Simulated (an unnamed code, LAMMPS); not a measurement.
# Glassy 80SiO2-20Li2O (mol %) (75 atoms) in motion, part 2 of 3

Aim: follow glassy 80SiO2-20Li2O (mol %) (75 atoms) for a short time with forces from DFT, then look at structure and electrons in the last frame.

unnamed code; Kohn-Sham DFT, PBE, PAW (set soft_2), plane waves.

The cell: 20 Si, 10 Li and 45 O. The quench rate of 20 K/ps far exceeds what a furnace or splat quench reaches. The starting topology of bonds comes from the classical model. Sampling is at Γ alone, for a cell whose shortest periodic width is 10 Å.

So far. Step 3 (Dynamics at 900 K): Over the second half of 444 fs the temperature averages 788 K with swings of 68 K r.m.s. The conserved energy stays within 0.17 meV/atom, peak to peak. From first frame to last Li has the largest mean square displacement, 1.0 Å² at the end; the farthest move is 1.71 Å. The count of bonds goes from 116 in the first frame to 115 in the last, by one set of cutoffs: 10 pairs passed out of them and 9 came within. The run spans 0.44 ps, too short for its means to be equilibrium values.

## Step 4: Local order late in the run

The g(r) is a mean over the second half; what follows it is taken at the last frame.

Density 2.43 g/cm³, 12.31 Å³ an atom.

Mean of 14 frames. g(r), total and by pair (bins of 0.2 Å):

```csv
r (Å),total,O-O,O-Si,O-Li,Si-Si,Si-Li,Li-Li
1.40,0.02,0.00,0.07,0.00,0.00,0.00,0.00
1.60,3.12,0.00,9.65,0.21,0.00,0.00,0.00
1.80,1.15,0.00,2.35,2.48,0.00,0.00,0.00
2.00,0.36,0.00,0.00,2.27,0.00,0.00,0.00
2.20,0.27,0.01,0.00,1.56,0.00,0.03,1.07
2.40,0.33,0.47,0.00,0.64,0.00,0.31,1.53
2.60,1.32,3.23,0.01,0.46,0.02,0.81,1.54
2.80,1.23,2.62,0.06,0.59,0.69,1.34,1.27
3.00,0.90,0.94,0.23,0.67,3.16,1.98,1.10
3.20,1.00,0.85,0.56,0.79,2.74,2.41,1.34
3.40,0.94,0.86,1.02,0.91,0.22,1.77,0.81
3.60,1.07,0.80,1.63,0.96,0.12,1.15,0.82
3.80,1.00,0.68,1.44,1.17,0.56,0.83,0.44
4.00,1.08,0.62,1.71,1.23,0.91,0.61,0.65
4.20,1.24,0.69,1.87,1.45,1.29,0.81,0.53
4.40,0.98,0.74,1.14,1.30,1.08,0.78,0.59
4.60,0.96,1.00,0.74,1.29,1.07,0.90,0.69
4.80,0.96,1.25,0.66,0.87,1.06,0.99,0.71
```

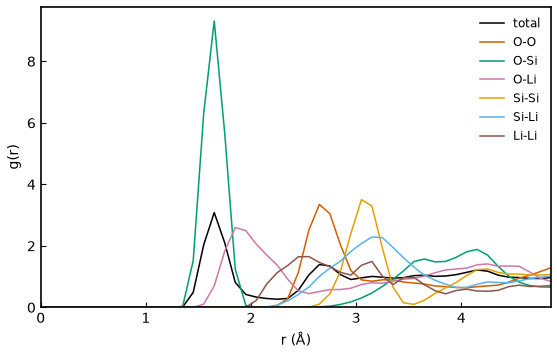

Pair distribution functions, lightly smoothed.

Bonds by pair of elements; cutoffs follow the first minimum of g(r), held within bounds set by covalent radii, and pairs that aren't listed don't count as bonded:

```csv
pair A-B,cutoff (Å),bonds,mean length (Å),spread (Å),shortest (Å),B about A,A about B
O-Si,2.16,80,1.65,0.069,1.52,1.78,4
O-Li,2.52,35,2.06,0.215,1.73,0.778,3.5
```

How many atoms have how many bonded neighbours:

```csv
element,mean,2,3,4,5
Li,3.5,1,4,4,1
O,2.56,22,21,2,0
Si,4,0,0,20,0
```

Bond angles, per cent of each kind in bins of 5°:

```csv
angle (°),O-Si-O,Li-O-Si,O-Li-O,Si-O-Si,Li-O-Li
65–70,0.0,0.0,4.3,0.0,15.4
70–75,0.0,2.0,6.4,0.0,0.0
75–80,0.0,2.0,4.3,0.0,15.4
80–85,0.0,4.1,2.1,0.0,7.7
85–90,0.8,4.1,4.3,0.0,7.7
90–95,2.5,2.0,10.6,0.0,7.7
95–100,8.3,12.2,2.1,0.0,0.0
100–105,16.7,6.1,6.4,0.0,23.1
105–110,27.5,10.2,12.8,0.0,7.7
110–115,20.8,14.3,14.9,2.9,0.0
115–120,12.5,10.2,8.5,5.7,0.0
120–125,8.3,4.1,8.5,5.7,0.0
125–130,1.7,6.1,0.0,20.0,0.0
130–135,0.8,8.2,2.1,8.6,7.7
135–140,0.0,4.1,4.3,14.3,7.7
140–145,0.0,4.1,2.1,8.6,0.0
145–150,0.0,0.0,2.1,5.7,0.0
150–155,0.0,2.0,0.0,8.6,0.0
155–160,0.0,2.0,2.1,14.3,0.0
160–165,0.0,2.0,0.0,0.0,0.0
165–170,0.0,0.0,0.0,2.9,0.0
170–175,0.0,0.0,2.1,2.9,0.0
```

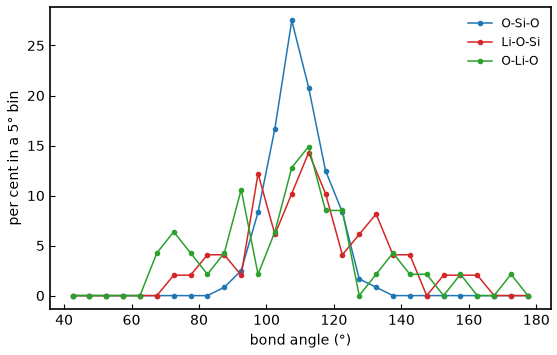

Distributions of the most common bond angles.

Bond angles (no mean is given where the spread exceeds 20°):

```csv
angle,count,mean (°),spread (°)
O-Si-O,120,109,7.8
Li-O-Si,49,114,20
O-Li-O,47,-,-
Si-O-Si,35,140,14.6
Li-O-Li,13,-,-
```

Oxygen atoms by the number of network formers (Si, P, Ge, B, Al, As, Ga) bound to them:

```csv
network formers bound to O,O atoms,per cent
0,0,0
1,10,22.2
2,35,77.8
```

Network units: each former by its oxygen neighbours and how many of them bridge to another former:

```csv
former,O neighbours,bridging O,atoms
Si,4,2,1
Si,4,3,8
Si,4,4,11
```

Bond length by coordination (bonds to H left out):

```csv
element,coordination,atoms,mean bond length (Å)
Li,2,1,2.03
Li,3,4,1.98
Li,4,4,2.06
Li,5,1,2.25
O,2,22,1.65
O,3,21,1.85
O,4,2,1.87
```

Rings of the network by King's shortest-path rule, up to 12 atoms, one path for each pair of neighbours; H, halogens, alkali and alkaline-earth atoms are left out, and the last column divides by all other atoms, bonded or not:

```csv
ring size (atoms),rings,per network atom
8,3,0.046
10,6,0.092
12,4,0.062
```

First main peaks of g(r), for some of the pairs, lie near 2.7 Å (O-O), 1.6 Å (O-Si), 1.9 Å (O-Li), 3.1 Å (Si-Si) and 3.1 Å (Si-Li). By these cutoffs 40 % of Li atoms have 3 and as many 4, 49 % of O atoms have 2 and all Si atoms have 4 bonded neighbours. The O-Si-O angle averages 109° with a spread of 8°. 78 % of the oxygens bridge two formers (Si) and 22 % are non-bridging. The commonest Si unit has 4 oxygens, 4 of them shared with other formers (11 of 20 atoms). Rings of 10 atoms are the most common (46 % of those counted); sizes run from 8 to 12, where the search stops.

## Step 5: Single point at the last frame

The last frame is solved again with fuller output, to read the electronic structure of a thermally displaced geometry.

Contents of input.yaml:

```yaml
crystal:
  lattice:
    - [9.73665, 0.0, 0.0]
    - [0.0, 9.73665, 0.0]
    - [0.0, 0.0, 9.73665]
  atoms:
    - { symbol: Si, position: [0.01047, 0.34937, 0.62174] }
    - { symbol: Si, position: [0.97269, 0.45121, 0.09291] }
    - { symbol: Si, position: [0.50676, 0.59914, 0.12623] }
    - { symbol: Si, position: [0.694, 0.10603, 0.96271] }
    - { symbol: Si, position: [0.98272, 0.19699, 0.88015] }
    - { symbol: Si, position: [0.67411, 0.8629, 0.15704] }
    - { symbol: Si, position: [0.43805, 0.99111, 0.84233] }
    - { symbol: Si, position: [0.16316, 0.95346, 0.99454] }
    - { symbol: Si, position: [0.04119, 0.0567, 0.27525] }
    - { symbol: Si, position: [0.57896, 0.28894, 0.19984] }
    - { symbol: Si, position: [0.79136, 0.72338, 0.41978] }
    - { symbol: Si, position: [0.84711, 0.57392, 0.82175] }
    - { symbol: Si, position: [0.48624, 0.59775, 0.41785] }
    - { symbol: Si, position: [0.26687, 0.28338, 0.17693] }
    - { symbol: Si, position: [0.39842, 0.07705, 0.54692] }
    - { symbol: Si, position: [0.12884, 0.68888, 0.80376] }
    - { symbol: Si, position: [0.33287, 0.44622, 0.90122] }
    - { symbol: Si, position: [0.2781, 0.36085, 0.46243] }
    - { symbol: Si, position: [0.28708, 0.78926, 0.51915] }
    - { symbol: Si, position: [0.8507, 0.26711, 0.33521] }
    - { symbol: Li, position: [0.69145, 0.8135, 0.68855] }
    - { symbol: Li, position: [0.04033, 0.82564, 0.49659] }
    - { symbol: Li, position: [0.41767, 0.00973, 0.30933] }
    - { symbol: Li, position: [0.25577, 0.20074, 0.73091] }
    - { symbol: Li, position: [0.05207, 0.5796, 0.35079] }
    - { symbol: Li, position: [0.5497, 0.69079, 0.85736] }
    - { symbol: Li, position: [0.56852, 0.30514, 0.67102] }
    - { symbol: Li, position: [0.96576, 0.73998, 0.07914] }
    - { symbol: Li, position: [0.67723, 0.99905, 0.42195] }
    - { symbol: Li, position: [0.22151, 0.64246, 0.22706] }
    - { symbol: O, position: [0.66369, 0.22037, 0.07966] }
    - { symbol: O, position: [0.92425, 0.37041, 0.22102] }
    - { symbol: O, position: [0.70373, 0.62146, 0.77181] }
    - { symbol: O, position: [0.41867, 0.57634, 0.97909] }
    - { symbol: O, position: [0.9063, 0.61826, 0.44894] }
    - { symbol: O, position: [0.75168, 0.96754, 0.03126] }
    - { symbol: O, position: [0.33274, 0.99666, 0.97228] }
    - { symbol: O, position: [0.58106, 0.9385, 0.25891] }
    - { symbol: O, position: [0.06172, 0.22919, 0.7292] }
    - { symbol: O, position: [0.19016, 0.70559, 0.4061] }
    - { symbol: O, position: [0.88002, 0.09905, 0.27527] }
    - { symbol: O, position: [0.42218, 0.4433, 0.45664] }
    - { symbol: O, position: [0.20525, 0.77257, 0.66261] }
    - { symbol: O, position: [0.33774, 0.03802, 0.6974] }
    - { symbol: O, position: [0.6822, 0.26637, 0.33471] }
    - { symbol: O, position: [0.34397, 0.93934, 0.46853] }
    - { symbol: O, position: [0.65975, 0.61305, 0.40986] }
    - { symbol: O, position: [0.78127, 0.84361, 0.53077] }
    - { symbol: O, position: [0.94385, 0.26926, 0.48466] }
    - { symbol: O, position: [0.1605, 0.16473, 0.19508] }
    - { symbol: O, position: [0.07724, 0.93086, 0.14096] }
    - { symbol: O, position: [0.39622, 0.37236, 0.75646] }
    - { symbol: O, position: [0.54632, 0.13229, 0.547] }
    - { symbol: O, position: [0.42963, 0.22157, 0.20871] }
    - { symbol: O, position: [0.7969, 0.7845, 0.24928] }
    - { symbol: O, position: [0.23779, 0.3991, 0.30424] }
    - { symbol: O, position: [0.41234, 0.62546, 0.25842] }
    - { symbol: O, position: [0.20205, 0.54795, 0.84215] }
    - { symbol: O, position: [0.988, 0.31976, 0.98402] }
    - { symbol: O, position: [0.86, 0.55236, 0.99799] }
    - { symbol: O, position: [0.14609, 0.79072, 0.94277] }
    - { symbol: O, position: [0.58229, 0.45063, 0.16078] }
    - { symbol: O, position: [0.06588, 0.05546, 0.91332] }
    - { symbol: O, position: [0.55142, 0.10384, 0.87787] }
    - { symbol: O, position: [0.43886, 0.70874, 0.52529] }
    - { symbol: O, position: [0.26413, 0.34523, 0.01947] }
    - { symbol: O, position: [0.15383, 0.41012, 0.56854] }
    - { symbol: O, position: [0.07376, 0.56277, 0.14976] }
    - { symbol: O, position: [0.60145, 0.72187, 0.08127] }
    - { symbol: O, position: [0.30284, 0.19571, 0.48989] }
    - { symbol: O, position: [0.82491, 0.15749, 0.85897] }
    - { symbol: O, position: [0.07736, 0.9886, 0.4105] }
    - { symbol: O, position: [0.90127, 0.43205, 0.71681] }
    - { symbol: O, position: [0.51423, 0.85589, 0.80223] }
    - { symbol: O, position: [0.97286, 0.69557, 0.76828] }
kpoints:
  mp_grid: { grid: [1, 1, 1] }
hamiltonian:
  xc: pbe
scf:
  occupations: { method: gaussian, width: 0.05 }
output:
  forces: true
  stress: true
  populations: true
  dos:
    method: { smearing: { sigma: 0.15 } }
    de: 0.1
    projected: { site_lists: { Li: [Li], O: [O], Si: [Si] } }
  eigenvalues: true
  write_density: true
  write_potential: true
  volumetric_format: npy
  elf: true
```

Command:

```sh
$ dft run input.yaml --threads 4 --pin off --max-ram 8192MiB --backend cpu --events-out ev --progress --plain --runs-dir out
```

Numbers of over 12 decimals in the logs are rounded to 6 here.

Log:

```text
[...]
Crystal: 75 atoms, lattice volume = 923.057 Å³
Basis set: ecut = 420 eV, 17941 PW (Γ), exchange–correlation on 144×144×144 points (8 copies of the dense FFT grid, shifted against one another)
Bands: 265, of which v1, the nominal top of the filled ones, is band 190 counted from 1 (189 counted from 0)
Symmetry: 1 space group operations
[...]
k-points: 1
[...]
SCF iter   1: F=—  HF=-40371.086624 eV  |F-HF|=—  |Δ(HF+E_count)|=         —  Δρ=2.39e-3  dr2=7.66e-2  ethr=1.77e-3  ⟨swp⟩=6.0  Hψ=1260  notcnv=0  defer=27
[...]
SCF iter   9: F=-40371.081614 eV  HF=-40371.081614 eV  |F-HF|=5.56e-9  |Δ(HF+E_count)|=   1.11e-7  Δρ=2.02e-6  dr2=3.74e-8  ethr=2.63e-11  ⟨swp⟩=19.0  Hψ=2231  notcnv=0
SCF 1 converged in 9 iterations: F = -40371.081614 eV  dr2 = 3.74e-8
[...]
SCF converged after 9 iterations
Free energy (F): -40371.081614 eV
[...]
Internal energy: -40371.081614 eV  (E = F + TS)
E sigma→0 (E₀):  -40371.081614 eV
Fermi energy:    5.609448 eV
[...]
--- Forces (eV/Å), atoms counted from 1 ---
  atom   1  Si    -1.81979775    -0.56013586    -0.23518671
  atom   2  Si    -1.03621123     1.21042102    -3.49855325
  atom   3  Si     0.17118046    -2.47925662    -1.37351435
  atom   4  Si     1.40049624     1.19050259    -0.66224813
  atom   5  Si     0.69523996    -1.10501361    -1.69379749
  atom   6  Si     2.77134297    -1.60295858    -0.82930691
  atom   7  Si    -1.17393532    -1.13191742    -2.44823229
  atom   8  Si     0.24026845    -1.66308067     0.78358879
  atom   9  Si     1.86722035    -2.33410811    -2.84336375
  atom  10  Si     2.07721480     1.10128172     0.44268537
  atom  11  Si    -1.00967774    -0.16101777    -0.96456821
  atom  12  Si     2.23951995    -0.70908663    -1.24274490
  atom  13  Si     2.11885732    -0.74841384    -0.69244684
  atom  14  Si     1.49706652     1.39956513     0.70660808
[...]
atom  74  O      0.28627409    -0.41101416    -0.23401311
  atom  75  O     -3.40331030    -1.86576109     0.71059842
  max |Σ_I F_I| component: 1.03e-4 eV/Å
--- Stress (GPa, compression-positive) ---
        2.831062      -1.325400       1.184092
       -1.325403       0.722417      -0.227791
        1.184095      -0.227801      -1.859955
  P = ⅓ Tr σ = 0.5645 GPa (5.645 kbar)
--- Band table (eV) ---
[...]
--- Löwdin populations: 75 sites ---
  site symbol       q [e]
     0     Si      2.2463
     1     Si      2.2980
     2     Si      2.2686
[...]
74      O      6.7619
  spilling = 0.012888 (of n_electrons = 380.000000)
```

Elapsed: 8.6 s, on 4 threads of Arm Neoverse V2, shared host; peak memory 1.1 GiB.

The run gave:

| Item | Value |
| --- | --- |
| free energy | -40371.0816 eV |
| free energy per atom | -538.2811 eV/atom |
| SCF cycles | 9 |
| pressure | 0.5645 GPa |
| r.m.s. force component | 1.332 eV/Å |
| longest force | 5.086 eV/Å |
| Fermi energy | 5.609 eV |
| gap (highest filled to lowest empty level) | 2.978 eV |
| spilling of the projection | 0.01289 |

Neighbours are counted within 2.16 Å (O-Si), 2.52 Å (O-Li), the cutoffs taken from the dynamics.

Length of the force by element and coordination:

```csv
element,coordination,atoms,mean length of the force (eV/Å),spread,least,most
Li,all,10,0.705,0.247,0.479,1.30
Li,2,1,0.556,0,0.556,0.556
Li,3,4,0.738,0.335,0.479,1.30
Li,4,4,0.725,0.179,0.530,0.949
Li,5,1,0.637,0,0.637,0.637
O,all,45,2.07,1.03,0.553,5.09
O,2,22,2.29,1.07,0.739,5.09
O,3,21,1.89,0.967,0.553,3.73
O,4,2,1.57,0.354,1.22,1.92
Si,all,20,2.62,0.911,0.787,4.54
```

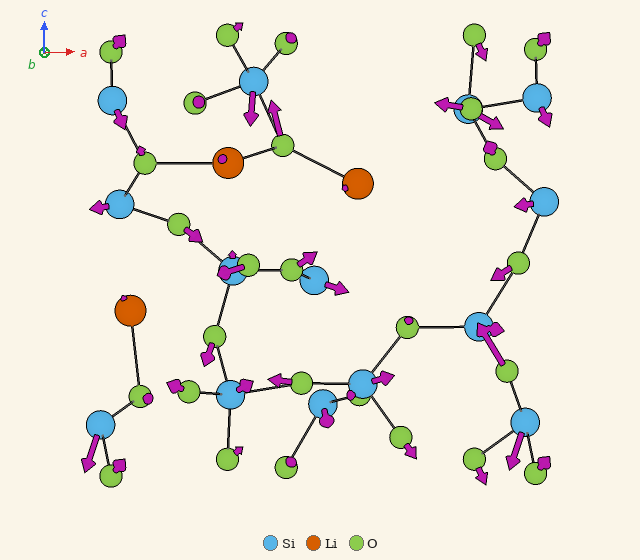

Forces as arrows; the longest in the cell is 5.09 eV/Å. Drawn is a slice 4 Å thick, seen along the normal of the ac plane.

Löwdin charges by element and coordination (they lack the spilled electrons, 0.065 e an atom on average):

```csv
element,coordination,atoms,mean charge (e),spread,least,most
Li,all,10,0.808,0.0132,0.784,0.830
Li,2,1,0.830,0,0.830,0.830
Li,3,4,0.802,0.0153,0.784,0.823
Li,4,4,0.807,0.0069,0.798,0.816
Li,5,1,0.811,0,0.811,0.811
O,all,45,-0.827,0.0768,-1.01,-0.753
O,2,22,-0.782,0.0309,-0.911,-0.753
O,3,21,-0.857,0.0758,-0.990,-0.779
O,4,2,-1.00,0.0097,-1.01,-0.991
Si,all,20,1.70,0.0505,1.59,1.77
```

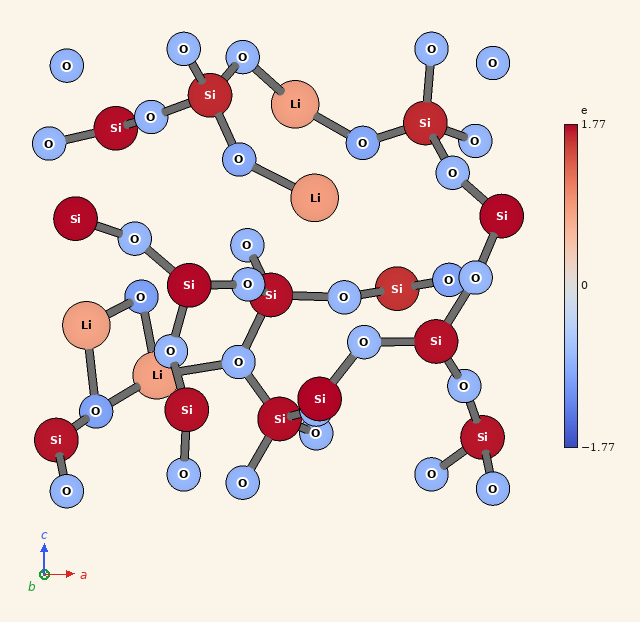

Atoms coloured by Löwdin charge. Drawn is a slice 5 Å thick, seen along the normal of the ac plane. Bonds to atoms that aren't drawn are left out.

(Part 2 of 3 ends here.)

[Logs are printed without paths, hosts, clocks, repeated set-up lines and the standing remarks that a program may print on its own settings, such as how far it seeks lower states.]

[Hosts, paths, dates, database ids (printed as entryN), source tags and the programs' standing remarks are cut or masked in the printed files.]
